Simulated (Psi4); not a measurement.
## Run report: SiH4O, property calculation

SiH4O, computed with SCAN/cc-pVDZ, RKS (Psi4 1.11).

The geometry comes from this level: PBE0-D4/def2-TZVP.

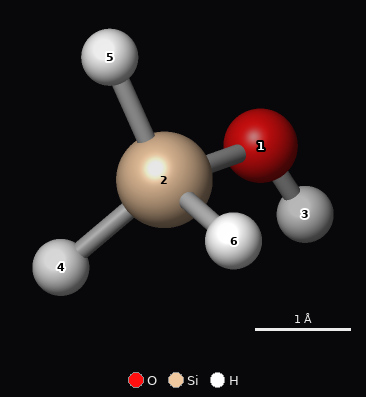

Figure 1. The input geometry (ball-and-stick view, seen at a tilt; atoms are numbered from 1 in the order of the input).

Input file (h4osi.py):
```python
import psi4

psi4.set_memory('1600 MB')
psi4.set_num_threads(1)
psi4.set_output_file('run.log', False)

geom = psi4.geometry("""
0 1
O      1.20318862    -1.94698483     0.79179525
Si    -0.06746322     0.65479010    -0.35337879
H      0.13058008    -3.07874180     1.70963522
H     -2.13217799     0.08636048    -2.17847628
H      2.00405456     2.01236935    -1.65464419
H     -1.13818204     2.27220669     1.68506879
units au
symmetry c1
""")

psi4.set_options({
    'basis': 'cc-pVDZ',
    'reference': 'rks',
    'puream': True,
    'scf_type': 'pk',
    'dft_radial_points': 99,
    'dft_spherical_points': 590,
    'd_convergence': 1e-06,
    'e_convergence': 1e-06,
})

e, wfn = psi4.energy('scan', molecule=geom, return_wfn=True)
psi4.oeprop(wfn, 'DIPOLE', 'QUADRUPOLE', 'MULLIKEN_CHARGES', 'LOWDIN_CHARGES')
print(f'total energy {e:.8f} hartree = {e * 27.211386:.5f} eV')
```

Run on 1 thread of Intel Xeon @ 2.90GHz (Ice Lake), 16 GiB of memory available, shared host.

Command:
```bash
python h4osi.py
```

The program's output:
```
h
    h
    h

    -----------------------------------------------------------------------

    Memory:     1.5 GiB
    Threads:    1
                ecpint, einsums, f̶o̶r̶t̶e̶, gauxc, gcp, g̶d̶m̶a̶, geometric, g̶p̶u̶_̶d̶f̶c̶c̶,
                i̶n̶t̶e̶g̶r̶a̶t̶o̶r̶x̶x̶, i̶p̶i̶, libefp, m̶d̶i̶, m̶p̶2̶d̶, m̶r̶c̶c̶, ooo,
                o̶p̶e̶n̶f̶e̶r̶m̶i̶o̶n̶p̶s̶i̶4̶, pcmsolver, p̶s̶i̶4̶f̶o̶c̶k̶c̶i̶, p̶s̶i̶x̶a̶s̶,
                p̶y̶e̶i̶n̶s̶u̶m̶s̶, r̶e̶s̶p̶, s̶i̶m̶i̶n̶t̶, s̶n̶s̶m̶p̶2̶,
                v̶2̶r̶d̶m̶_̶c̶a̶s̶s̶c̶f̶

   => Loading Basis Set <=

    Name: CC-PVDZ
    Role: ORBITAL
    Keyword: BASIS

         ---------------------------------------------------------
                                   SCF
                              RKS Reference
                        1 Threads,   1525 MiB Core
         ---------------------------------------------------------

  ==> Geometry <==

    Molecular point group: c1
    Full point group: C1

    Geometry (in Bohr), charge = 0, multiplicity = 1:

       Center              X                  Y                   Z               Mass
    ------------   -----------------  -----------------  -----------------  -----------------
         O            0.865442531156    -1.706989381684     0.743123479199    15.994914619570
         SI          -0.405209308844     0.894785548316    -0.402050560801    27.976926534650
         H           -0.207166008844    -2.838746351684     1.660963449199     1.007825032230
         H           -2.469924078844     0.326355928316    -2.227148050801     1.007825032230
         H            1.666308471156     2.252364798316    -1.703315960801     1.007825032230
         H           -1.475928128844     2.512202138316     1.636397019199     1.007825032230

  Running in c1 symmetry.

  Rotational constants: A =      2.56742  B =      0.46235  C =      0.45332 [cm^-1]
  Rotational constants: A =  76969.40955  B =  13860.85813  C =  13590.24550 [MHz]
  Nuclear repulsion =   64.754891801432322

  Charge       = 0
  Multiplicity = 1
  Electrons    = 26
  Nalpha       = 13
  Nbeta        = 13

  ==> Algorithm <==

  SCF Algorithm Type is PK.
  DIIS enabled.
  MOM disabled.
  Fractional occupation disabled.
  Guess Type is SAD.
  Energy threshold   = 1.00e-06
  Density threshold  = 1.00e-06
  Integral threshold = 1.00e-12

  ==> Primary Basis <==

  Basis Set: CC-PVDZ
    Blend: CC-PVDZ
    Number of shells: 26
    Number of basis functions: 52
    Number of Cartesian functions: 54
    Spherical Harmonics?: true
    Max angular momentum: 2

  ==> DFT Potential <==

   => LibXC <=

    Version 7.1.2

   => Composite Functional: SCAN <=

    Deriv               =              1
    GGA                 =           TRUE
    Meta                =           TRUE

    Exchange Hybrid     =          FALSE
    MP2 Hybrid          =          FALSE

   => Exchange Functionals <=

    1.0000   XC_MGGA_X_SCAN

   => Correlation Functionals <=

    1.0000   XC_MGGA_C_SCAN

   => LibXC Density Thresholds  <==

    XC_MGGA_C_SCAN:  1.00E-15
    XC_MGGA_X_SCAN:  1.00E-15

   => Molecular Quadrature <=

    Radial Scheme          =       TREUTLER
    Pruning Scheme         =           NONE
    Nuclear Scheme         =       TREUTLER

    Blocking Scheme        =         OCTREE
    BS radius alpha        =              1
    Pruning alpha          =              1
    Radial Points          =             99
    Spherical Points       =            590
    Total Points           =         335254
    Total Blocks           =           2430
    Max Points             =            256
    Max Functions          =             52
    Weights Tolerance      =       1.00E-15

  ==> Integral Setup <==

  Using in-core PK algorithm.
   Calculation information:
      Number of atoms:                   6
      Number of AO shells:              26
      Number of primitives:             92
      Number of atomic orbitals:        54
      Number of basis functions:        52

      Integral cutoff                 1.00e-12
      Number of threads:                 1

  Performing in-core PK
  Using 1900262 doubles for integral storage.
  We computed 61776 shell quartets total.
  Whereas there are 61776 unique shell quartets.

  ==> DiskJK: Disk-Based J/K Matrices <==

    J tasked:                  Yes
    K tasked:                   No
    wK tasked:                  No
    Memory [MiB]:               55
    Schwarz Cutoff:          1E-12

  Cached 50.0% of DFT collocation blocks in 0.597 [GiB].

  Minimum eigenvalue in the overlap matrix is 1.5371297732E-02.
  Reciprocal condition number of the overlap matrix is 3.8502194936E-03.
    Using symmetric orthogonalization.

  ==> Pre-Iterations <==

  SCF Guess: Superposition of Atomic Densities via on-the-fly atomic UHF (no occupation information).

   -------------------------
    Irrep   Nso     Nmo
   -------------------------
     A         52      52
   -------------------------
    Total      52      52
   -------------------------

  ==> Iterations <==

                        Total Energy        Delta E     RMS |[F,P]|

   @RKS iter SAD:  -366.71690669724160   -3.66717e+02   0.00000e+00
   @RKS iter   1:  -366.95493089223459   -2.38024e-01   1.25671e-02 ADIIS/DIIS
   @RKS iter   2:  -366.48692533471279    4.68006e-01   2.36784e-02 ADIIS/DIIS
   @RKS iter   3:  -367.12019235145385   -6.33267e-01   1.45895e-03 ADIIS/DIIS
   @RKS iter   4:  -367.12384199991095   -3.64965e-03   5.05952e-04 ADIIS/DIIS
   @RKS iter   5:  -367.12423925367938   -3.97254e-04   9.07383e-05 DIIS
   @RKS iter   6:  -367.12425241058941   -1.31569e-05   1.19869e-05 DIIS
   @RKS iter   7:  -367.12425262666528   -2.16076e-07   1.68186e-06 DIIS
   @RKS iter   8:  -367.12425263248969   -5.82440e-09   2.81639e-07 DIIS
  Energy and wave function converged.

  ==> Post-Iterations <==

   Electrons on quadrature grid:
      Ntotal   =   26.0000000064 ; deviation = 6.370e-09

    Orbital Energies [Eh]
    ---------------------

    Doubly Occupied:

       1A    -65.880760     2A    -18.961638     3A     -5.228640
       4A     -3.573740     5A     -3.571003     6A     -3.570857
       7A     -0.973158     8A     -0.534130     9A     -0.438803
      10A     -0.346538    11A     -0.345051    12A     -0.295760
      13A     -0.268361

    Virtual:

      14A      0.004911    15A      0.066923    16A      0.077042
      17A      0.081396    18A      0.112211    19A      0.270079
      20A      0.270698    21A      0.325383    22A      0.356530
      23A      0.366285    24A      0.383675    25A      0.445938
      26A      0.453545    27A      0.564592    28A      0.652042
      29A      0.795841    30A      0.848722    31A      0.860891
      32A      1.004661    33A      1.032509    34A      1.146201
      35A      1.221745    36A      1.299885    37A      1.347741
      38A      1.464111    39A      1.469074    40A      1.534952
      41A      1.636040    42A      1.703354    43A      1.848106
      44A      1.906687    45A      1.997409    46A      2.022826
      47A      2.194547    48A      2.717391    49A      2.858170
      50A      2.950167    51A      3.091489    52A      3.697461

    Final Occupation by Irrep:
              A
    DOCC [    13 ]
    NA   [    13 ]
    NB   [    13 ]

  @RKS Final Energy:  -367.12425263248969

   => Energetics <=

    Nuclear Repulsion Energy =             64.7548918014323220
    One-Electron Energy =                -635.9273356067934628
    Two-Electron Energy =                 235.0864494811994803
    DFT Exchange-Correlation Energy =     -31.0382583083280146
    Empirical Dispersion Energy =           0.0000000000000000
    VV10 Nonlocal Energy =                  0.0000000000000000
    Total Energy =                       -367.1242526324896858

Computation Completed

Properties will be evaluated at   0.000000,   0.000000,   0.000000 [a0]

Properties computed using the SCF density matrix

 Multipole Moments:

 ------------------------------------------------------------------------------------
     Multipole            Electronic (a.u.)      Nuclear  (a.u.)        Total (a.u.)
 ------------------------------------------------------------------------------------

 L = 1.  Multiply by 2.5417464519 to convert [e a0] to [Debye]
 Dipole X            :          0.8128599           -1.2360998           -0.4232399
 Dipole Y            :         -1.3347371            1.1232591           -0.2114779
 Dipole Z            :          0.5459096           -0.3168236            0.2290860
 Magnitude           :                                                    0.5256760

 ------------------------------------------------------------------------------------

	total time  =         15 seconds =       0.25 minutes

Properties will be evaluated at   0.000000,   0.000000,   0.000000 [a0]
OEProp: No title given, name of density matrix used for the following properties is 'SCF density'

 Multipole Moments:

 ------------------------------------------------------------------------------------
     Multipole            Electronic (a.u.)      Nuclear  (a.u.)        Total (a.u.)
 ------------------------------------------------------------------------------------

 L = 1.  Multiply by 2.5417464519 to convert [e a0] to [Debye]
 Dipole X            :          0.8128599           -1.2360998           -0.4232399
 Dipole Y            :         -1.3347371            1.1232591           -0.2114779
 Dipole Z            :          0.5459096           -0.3168236            0.2290860
 Magnitude           :                                                    0.5256760

 L = 2.  Multiply by 1.3450342976 to convert [e a0^2] to [Debye ang]
 Quadrupole XX       :        -35.7545337           19.3890408          -16.3654929
 Quadrupole XY       :         18.3172444          -17.0671436            1.2501007
 Quadrupole XZ       :         -7.9788537            7.3291874           -0.6496664
 Quadrupole YY       :        -68.2988440           54.0687743          -14.2300697
 Quadrupole YZ       :         18.9478500          -20.3519433           -1.4040932
 Quadrupole ZZ       :        -35.1564751           19.9789537          -15.1775214
 Traceless XX        :         10.6487506          -11.7565488           -1.1077982
 Traceless YY        :        -21.8955598           22.9231847            1.0276249
 Traceless ZZ        :         11.2468092          -11.1666359            0.0801733

 ------------------------------------------------------------------------------------
  Mulliken Charges: (a.u.)
   Center  Symbol    Alpha    Beta     Spin     Total
       1     O     4.18212  4.18212  0.00000 -0.36424
       2    SI     6.77325  6.77325  0.00000  0.45350
       3     H     0.41181  0.41181  0.00000  0.17637
       4     H     0.54787  0.54787  0.00000 -0.09574
       5     H     0.53709  0.53709  0.00000 -0.07418
       6     H     0.54786  0.54786  0.00000 -0.09571

   Total alpha = 13.00000, Total beta = 13.00000, Total charge = -0.00000

  Lowdin Charges: (a.u.)
   Center  Symbol    Alpha    Beta     Spin     Total
       1     O     4.06011  4.06011  0.00000 -0.12022
       2    SI     6.84289  6.84289  0.00000  0.31422
       3     H     0.47066  0.47066  0.00000  0.05869
       4     H     0.54478  0.54478  0.00000 -0.08956
       5     H     0.53679  0.53679  0.00000 -0.07358
       6     H     0.54477  0.54477  0.00000 -0.08955

  Total alpha = 13.00000, Total beta = 13.00000, Total charge = -0.00000
```

Standard output:
```
total energy -367.12425263 hartree = -9989.95975 eV
```

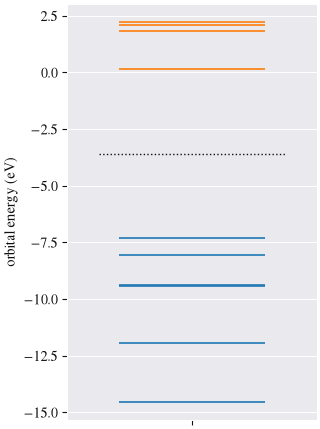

Figure 2. Orbital energies near the frontier; the dotted line parts filled from empty levels, and levels within 0.02 eV of each other stand side by side. Highest filled −7.30 eV, lowest empty 0.13 eV, 7.43 eV apart.

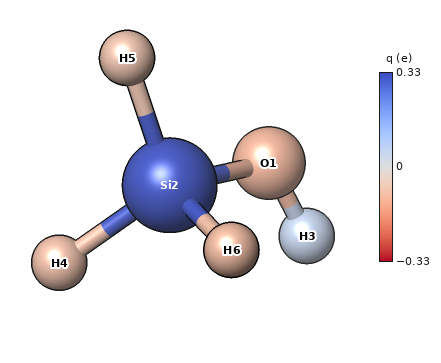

Figure 3. Löwdin charges, as the colour of each atom (ball-and-stick view, seen at a tilt; atoms are numbered from 1 in the order of the input). By element: O −0.12, Si +0.31 and H −0.09 to +0.06 e.

Results in brief:

```tsv
quantity	value
outcome	converged
total energy	−367.124253 hartree
basis functions	52
HOMO	−7.30 eV
LUMO	0.13 eV
dipole moment	1.34 D
wall time	16 s
peak memory	0.95 GiB
```
